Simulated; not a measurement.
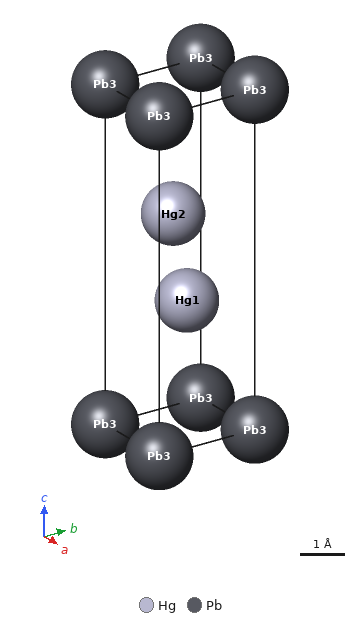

Fig. 1: The input geometry (spheres-only view of the cell of the calculation, seen slightly off an axis; atoms are numbered from 1 in the order of the input).

Band-structure calculation, with input and output: Hg$_{2}$Pb

Hg$_{2}$Pb (3 atoms in the cell), computed with DFT PBE, scalar-relativistic, plane waves, PAW, no spin polarisation.

The structure was made by a generator, so it may or may not be a known phase. Figures and captions count atoms from 1; the log counts them from 0 in places.

Input file
```yaml
crystal:
  lattice:
    - [3.4988907897, 0.0, 0.0]
    - [-1.7494453948, 3.0301283089, 0.0]
    - [0.0, 0.0, 8.0542194]
  atoms:
    - { symbol: Hg, position: [0.3333333333, 0.6666666667, 0.343494] }
    - { symbol: Hg, position: [0.6666666667, 0.3333333333, 0.656506] }
    - { symbol: Pb, position: [0.0, 0.0, 0.0] }
basis:
  ecutwfc: 420
kpoints:
  mp_grid: { grid: [18, 18, 6] }
  band_path:
    path:
      - [[0.0, 0.0, 0.0], [0.5, 0.0, 0.0], [0.33333333, 0.33333333, 0.0], [0.0, 0.0, 0.0], [0.0, 0.0, 0.5], [0.5, 0.0, 0.5], [0.33333333, 0.33333333, 0.5], [0.0, 0.0, 0.5]]
      - [[0.5, 0.0, 0.5], [0.5, 0.0, 0.0]]
      - [[0.33333333, 0.33333333, 0.5], [0.33333333, 0.33333333, 0.0]]
    npoints: 14
hamiltonian:
  xc: pbe
scf:
  occupations: { method: gaussian, width: 0.1 }
  n_extra_bands: 7
output:
  forces: true
  stress: true
  eigenvalues: true
  populations: true
  dos: { projected: true, de: 0.02, nscf_kmesh: { grid: [22, 22, 8] } }
  bader: true
  write_density: true
  write_potential: true
  elf: true
  volumetric_format: npy
```

Run on 1 thread of Arm Neoverse V2, 24 GiB of memory available, shared host.

Run as:
```bash
dft run input.yaml --threads 1 --pin off --max-ram 3072MiB --backend cpu --events-out ev --progress --plain --runs-dir out
```

What the program printed
```
scf.n_extra_bands = 7 over 27 filled bands (N_el = 54.0): the run solves 34 bands
Engine: dft, aarch64-unknown-linux-gnu
Pseudopotentials: kind: paw
Pseudopotential: Hg, paw, valence charge 20, recommended cutoff 420 eV (normal), Hg.paw
Pseudopotential: Pb, paw, valence charge 14, recommended cutoff 420 eV (normal), Pb.paw
Functional definition: PBE
  parameter kappa = 0.804
  parameter beta = 0.06672455060314922
  exchange = pbe_x(kappa = kappa, mu = beta*pi^2/3)
  correlation = pbe_c(beta = beta)
Crystal: 3 atoms, lattice volume = 85.392 Å³
Basis set: ecut = 420 eV, 1653 PW (Γ), exchange–correlation on 48×48×108 points (8 copies of the dense FFT grid, shifted against one another)
Bands: 34, of which v1, the nominal top of the filled ones, is band 27 counted from 1 (26 counted from 0)
Symmetry: 12 space group operations
Space group: P-3m1 (ITA 164), of the structure as read, at distance tolerance 4.4e-5 Å
k-points: 202 of 1944
Non-local potential: Hg, projectors of the file, l = 0: 3, l = 1: 2, l = 2: 2, l = 3: 1
Non-local potential: Pb, projectors of the file, l = 0: 2, l = 1: 2, l = 2: 2, l = 3: 2
PAW form: soft (Blöchl's): semilocal exchange-correlation on the pseudo side does not see the compensation charge
PAW one-centre angular grid: Hg, 590 points (default); XC on 64 Gauss nodes
PAW one-centre angular grid: Pb, 590 points (default); XC on 64 Gauss nodes
Initial density: superposition of atomic densities (neutral atoms: chi_scale 0, normalization atom), corrected by the library's trained network
Initial wavefunctions: pseudopotential atomic-orbital guess
Functional: x = pbe(κ = 0.804, μ = 0.2195149727645171), c = pbe(β = 0.06672455060314922)
SCF iter   1: F=—  HF=-39533.230036 eV  |F-HF|=—  |Δ(HF+E_count)|=         —  Δρ=1.50e-3  dr2=6.35e-3  ethr=1.77e-3  ⟨swp⟩=7.4  Hψ=28619  notcnv=0  defer=19
preconditioner: auto → Kerker (q_TF=auto, 2.528 Å⁻¹)  [metal: Δε(μ)=0.045 eV  Ē_g=13.463 eV  σ=0.100 eV  W_gap=0.25  n_scr=24 (ndim 8)  ℏωp=24.8 eV  f_vac=0.000  D(μ)=1.35/eV (n_scr^D=4)]
SCF iter   2: F=—  HF=-39533.231119 eV  |F-HF|=—  |Δ(HF+E_count)|=   1.08e-3  Δρ=9.84e-4  dr2=3.24e-3  ethr=1.18e-5  ⟨swp⟩=2.5  Hψ=11245  notcnv=0  defer=26
SCF iter   3: F=—  HF=-39533.230781 eV  |F-HF|=—  |Δ(HF+E_count)|=   3.37e-4  Δρ=2.08e-4  dr2=1.12e-4  ethr=5.99e-6  ⟨swp⟩=1.7  Hψ=6666  notcnv=0  defer=26
SCF iter   4: F=—  HF=-39533.230774 eV  |F-HF|=—  |Δ(HF+E_count)|=   7.79e-6  Δρ=9.16e-5  dr2=1.30e-5  ethr=2.07e-7  ⟨swp⟩=2.2  Hψ=9489  notcnv=0  defer=26
SCF iter   5: F=—  HF=-39533.230780 eV  |F-HF|=—  |Δ(HF+E_count)|=   6.46e-6  Δρ=2.97e-5  dr2=1.36e-6  ethr=2.41e-8  ⟨swp⟩=2.6  Hψ=11111  notcnv=0  defer=26
SCF iter   6: F=—  HF=-39533.230780 eV  |F-HF|=—  |Δ(HF+E_count)|=   8.42e-8  Δρ=8.37e-6  dr2=1.23e-7  ethr=2.51e-9  ⟨swp⟩=2.4  Hψ=9791  notcnv=0  defer=26
SCF iter   7: F=-39533.230780 eV  HF=-39533.230780 eV  |F-HF|=2.64e-9  |Δ(HF+E_count)|=   2.44e-8  Δρ=2.80e-6  dr2=1.65e-8  ethr=1.85e-10  ⟨swp⟩=12.5  Hψ=46477  notcnv=0
SCF 1 converged in 7 iterations: F = -39533.230780 eV  dr2 = 1.65e-8
  greatest PAW one-centre occupation: 1.000 electrons in one spin orbital (limit 2), on the Hg atom at site 1 (counted from 0), in its partial waves of l = 0
```

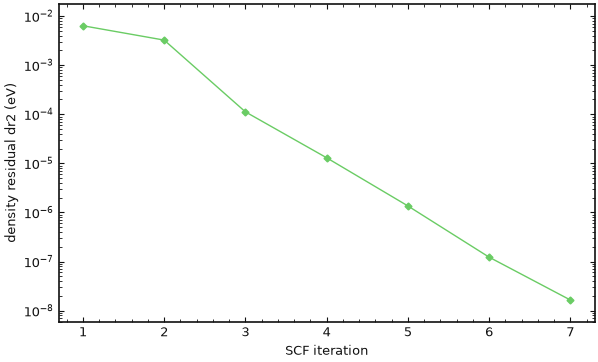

Fig. 2: Convergence of the self-consistent field: density residual dr2 against the SCF iteration. The residual falls at every step.

```
NSCF: frozen V_eff on 129 k-points
NSCF: frozen V_eff on 380 k-points
SCF converged after 7 iterations
Free energy (F): -39533.230780 eV
Harris-Foulkes:  -39533.230780 eV  (|F-HF|=2.64e-9)
Internal energy: -39533.224161 eV  (E = F + TS)
E sigma→0 (E₀):  -39533.227471 eV
Entropy (-TS):   -0.006619 eV (-2.206 meV/atom)
Fermi energy:    11.784826 eV
--- Per-component energies (eV) ---
  E_band       = -917.564106
  E_kinetic    = 1496.684501
  E_local      = -6956.934966  (includes V_loc(G=0)·N_el)
  E_nonlocal   = 494.362969
  E_hartree    = 2962.868683
  E_xc         = -661.469190
  E_vxc        = -656.687305  (∫ρ·V_xc dr)
  E_paw        = -30295.509458  (= ΣΔE_a)
  E_vpaw       = -1220.726768  (= ΣTr[D̂ρ^β])
  E_aug_tail   = 0.001927  (compensation charges beyond the density's cutoff)
  E_ewald      = -6573.228627
  E_smearing   = -0.006619  (= −TS)
  E_closure    = 0.000000  (closes the sum)
  Σ components = -39533.230780   (vs F -39533.230780, Δ=0.00e0)
--- Forces (eV/Å), atoms counted from 1 ---
  atom   1  Hg    -0.00000000     0.00000000     0.00120642
  atom   2  Hg    -0.00000000    -0.00000000    -0.00120642
  atom   3  Pb     0.00000000     0.00000000     0.00000000
  max |Σ_I F_I| component: 1.85e-17 eV/Å
--- Stress (GPa, compression-positive) ---
        0.031847      -0.000000      -0.000000
       -0.000000       0.031847       0.000000
       -0.000000       0.000000      -0.002599
  P = ⅓ Tr σ = 0.0204 GPa (0.204 kbar)
--- Band table (eV; the first three rows and the last of 202) ---
  k-point 0: bands = ["-102.9240", "-102.9234", "-51.3848", "-51.3695", "-51.3603", "-51.3603", "-51.3566", "-51.3566", "-5.4022", "-5.3287", "-5.3287", "-5.2108", "-5.2108", "1.1535", "4.4485", "4.6629", "4.9590", "4.9590", "4.9889", "4.9889", "5.3613", "5.3613", "5.3635", "5.6406", "5.6406", "6.3200", "13.7816", "13.9248", "18.3618", "18.3618", "21.6360", "21.6360", "21.8646", "21.9143"]
  k-point 1: bands = ["-102.9240", "-102.9234", "-51.3848", "-51.3695", "-51.3603", "-51.3603", "-51.3566", "-51.3566", "-5.4022", "-5.3287", "-5.3287", "-5.2108", "-5.2108", "1.1707", "4.4388", "4.5446", "4.9568", "4.9568", "4.9895", "4.9895", "5.1711", "5.3609", "5.3609", "5.6430", "5.6430", "6.8447", "12.1618", "15.6608", "18.3475", "18.3475", "21.7120", "21.7120", "21.8149", "21.9394"]
  k-point 2: bands = ["-102.9240", "-102.9234", "-51.3848", "-51.3695", "-51.3603", "-51.3603", "-51.3566", "-51.3566", "-5.4021", "-5.3287", "-5.3287", "-5.2108", "-5.2108", "1.2069", "4.2523", "4.4658", "4.9527", "4.9527", "4.9905", "4.9905", "5.0538", "5.3601", "5.3601", "5.6478", "5.6478", "7.8426", "10.6236", "17.5304", "18.3197", "18.3197", "21.6046", "21.8694", "21.9059", "21.9059"]
  k-point 201: bands = ["-102.9235", "-102.9235", "-51.3780", "-51.3780", "-51.3670", "-51.3625", "-51.3625", "-51.3615", "-5.3042", "-5.3042", "-5.2358", "-5.2214", "-5.2214", "4.2486", "4.6112", "4.6949", "4.6949", "5.0873", "5.1620", "5.1620", "5.4367", "5.5964", "5.5964", "6.0190", "9.5171", "9.5171", "10.7102", "10.7102", "11.7125", "15.2270", "15.2270", "15.8622", "15.9574", "17.2030"]
--- Löwdin populations: 3 sites ---
  site symbol       q [e]
     0     Hg     19.6223
     1     Hg     19.6223
     2     Pb     14.3394
  spilling = 0.007701 (of n_electrons = 54.000000)
--- Bader charges: 3 sites ---
  site symbol  charge [e]  shift [e]
     0     Hg     -0.1142     0.0000
     1     Hg     -0.1142     0.0000
     2     Pb      0.2283     0.0000
  estimated error of the sums over rays = 1.8e-4 e
```

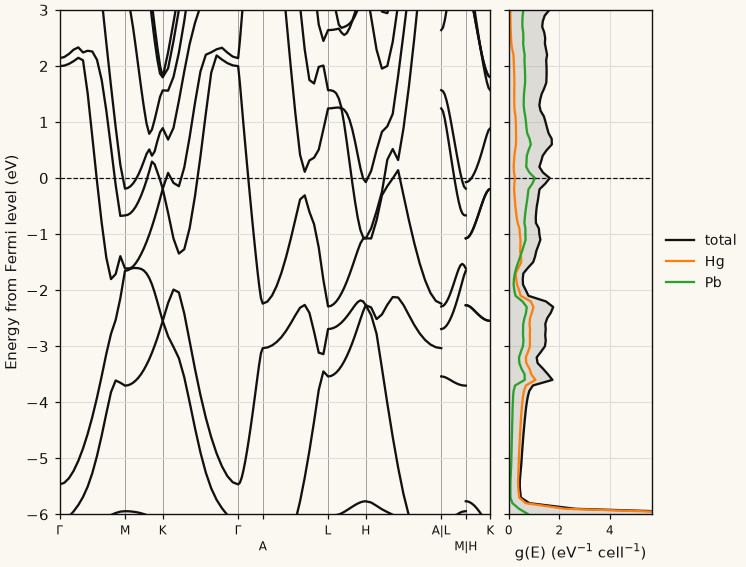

Fig. 3: Band structure along Γ–M–K–Γ–A–L–H–A|L–M|H–K and density of states (projected on Löwdin-orthogonalised atomic shells), with energies from the Fermi level. Bands cross the Fermi level: a metal at this level of theory.

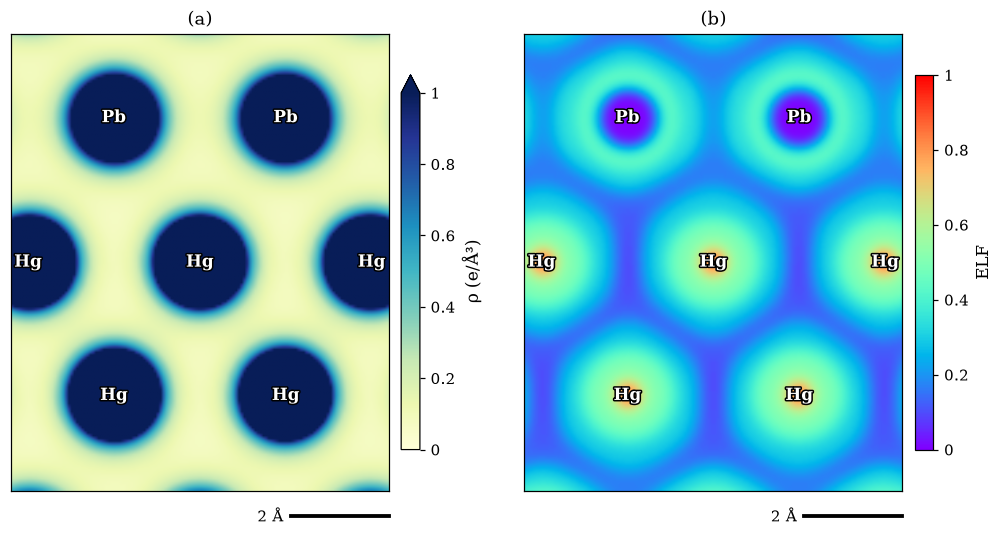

Fig. 4: (a) valence electron density; (b) ELF on the (011) plane of the conventional cell. Atoms in the plane: Hg and Pb. Hg–Hg (3.23 Å): ρ is about 0.15 e/Å³ halfway; the ELF is about 0.15 at the midpoint; no shared electron pair. Hg–Pb (3.43 Å): ρ at the midpoint is about 0.12 e/Å³; the ELF is about 0.15 at the midpoint (no shared electron pair). Pb–Pb (3.50 Å): ρ is about 0.12 e/Å³ halfway; the ELF is about 0.20 at the midpoint; no localised pair between them. Away from the nuclei the density in this plane falls to 0.07 e/Å³ at its lowest. The strong features right at Hg lie inside the PAW spheres (semicore, d or f shells) and say nothing about bonding. In a PAW calculation such maps are meaningful between the atoms, not at the nuclei.

Summary

```json
{"quantity": "outcome", "value": "converged"}
{"quantity": "space group (tolerance 0.01 Å)", "value": "P-3m1 (164)"}
{"quantity": "electrons treated", "value": "54"}
{"quantity": "free energy", "value": "−39533.2308 eV"}
{"quantity": "Fermi energy", "value": "11.785 eV"}
{"quantity": "gap on the k-point mesh", "value": "none (metallic)"}
{"quantity": "pressure", "value": "0.02 GPa"}
{"quantity": "largest force (length of the vector)", "value": "0.001 eV/Å"}
{"quantity": "wall time", "value": "70 s"}
{"quantity": "peak memory", "value": "0.88 GiB"}
```

Notes

Spin–orbit coupling is left out, which matters for Hg and Pb.
